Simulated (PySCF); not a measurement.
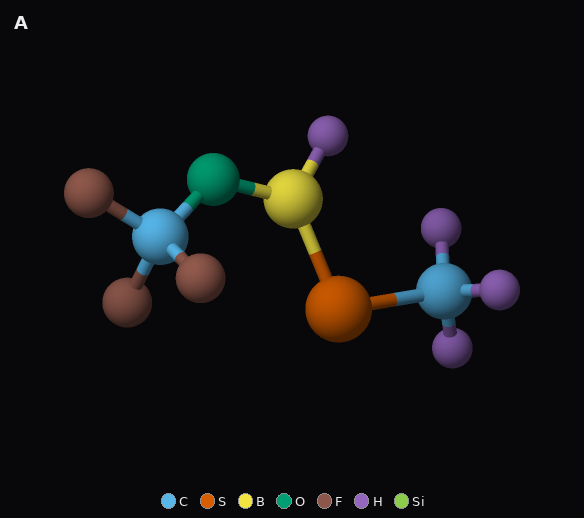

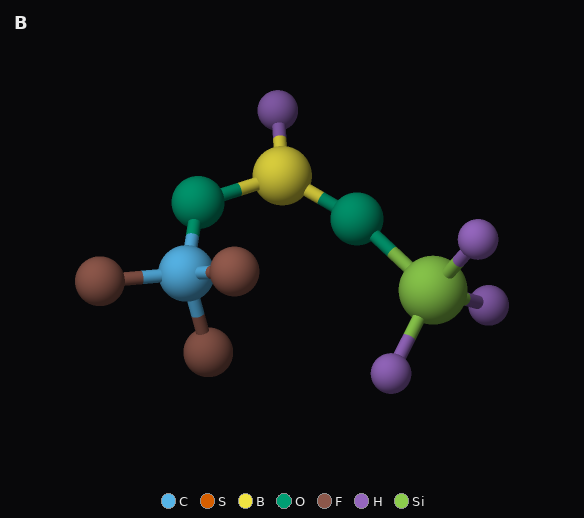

Two related species, optimised with GFN2-xTB; properties computed with PySCF 2.14.0. Both: charge 0, singlet.

**Identify both.**

A is C2H4BF3OS (CSBOC(F)(F)F), B is CH4BF3O2Si (FC(F)(F)OBO[SiH3]).

Compare them. With CAM-B3LYP/def2-SVPD: dipole moment (D), HOMO–LUMO gap (eV), HOMO energy (Kohn–Sham orbital) (eV), lowest vertical singlet excitation (eV), mean static polarisability (bohr³). With GFN2-xTB: mean B–H length (Å), mean B–O length (Å).

```csv
quantity,A,B
dipole moment (D),3.60,2.34
HOMO–LUMO gap (eV),9.47,11.41
HOMO energy (Kohn–Sham orbital) (eV),−9.30,−10.80
lowest vertical singlet excitation (eV),6.29,7.71
mean static polarisability (bohr³),65.5,59.9
mean B–H length (Å),1.165,1.169
mean B–O length (Å),1.374,1.349
```

Each is one conformer, and no frequency run is at hand to confirm it as a minimum.

The geometry is semi-empirical. Around B, Si such bond lengths and angles can be off by a tenth of an ångström or more and by several degrees, and values that hang on the shape move with them.

Cost: of two timed runs behind this (TDDFT CAM-B3LYP/def2-SVPD; inputs of 12 atoms), the shorter took 51 s of wall time and the longer 57 s, on one thread of Arm Neoverse V1. The hosts were shared with other jobs.
